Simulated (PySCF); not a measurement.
C$_{5}$H$_{5}$FSe$_{2}$

```yaml
atoms:
  - { symbol: C, position_ang: [-3.1088, -0.0977, -0.2244] }
  - { symbol: C, position_ang: [-1.8015, 0.1267, -0.1356] }
  - { symbol: Se, position_ang: [-0.5222, -1.2973, 0.0004] }
  - { symbol: C, position_ang: [0.9827, -0.1300, 0.0736] }
  - { symbol: C, position_ang: [2.3455, -0.7286, 0.1904] }
  - { symbol: C, position_ang: [0.7184, 1.1756, 0.0179] }
  - { symbol: F, position_ang: [1.6835, 2.1103, 0.0584] }
  - { symbol: Se, position_ang: [-1.0377, 1.8830, -0.1318] }
  - { symbol: H, position_ang: [-3.8143, 0.7123, -0.3009] }
  - { symbol: H, position_ang: [-3.5061, -1.0989, -0.2246] }
  - { symbol: H, position_ang: [3.1006, 0.0535, 0.2033] }
  - { symbol: H, position_ang: [2.5351, -1.3948, -0.6514] }
  - { symbol: H, position_ang: [2.4204, -1.3139, 1.1070] }
```

Geometry: GFN2-xTB.

Level of theory: wB97X-D/def2-SVPD, SCF density, gas phase (PySCF 2.14.0).

**What can the converged electron density and electron localisation function tell about the bonding?**

C–C (1.33 Å): ρ at the midpoint is about 2.3 e/Å³; the ELF peaks at about 0.95 between the atoms (a multiple bond).
C–F (1.34 Å): ρ at the midpoint is about 2.3 e/Å³, with its minimum of 1.7 e/Å³ about 0.5 Å from C; the ELF peaks at about 0.85 between the atoms, as expected for a polar covalent bond.
C–Se (1.90 Å): ρ is about 1.1 e/Å³ halfway; the ELF peaks at about 0.95 between the atoms; a shared electron pair.
C–H (1.08 Å): ρ is about 2 e/Å³ halfway; the ELF climbs to about 1 towards the hydrogen, as it does in any bond to H; an ordinary covalent bond to hydrogen.

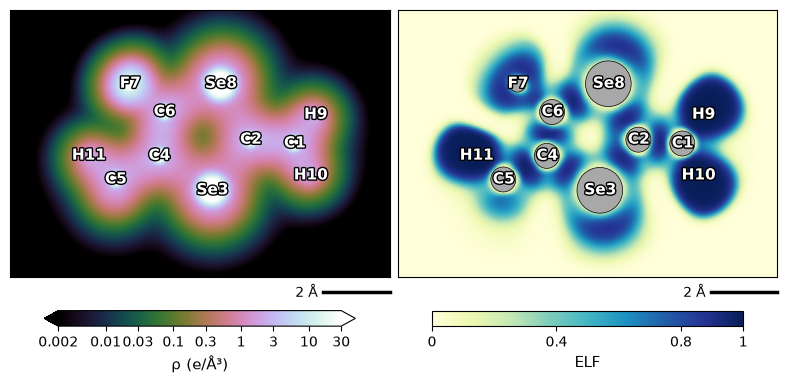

Computed electron density and electron localisation function on the plane of atoms C2, Se3 and C4, in this order. Grey discs cover the atomic cores in the ELF map. 

Timing: the TDDFT wB97X-D/def2-SVPD run behind this (13 atoms in its input) took 86 s of wall time on one thread (processor not recorded).
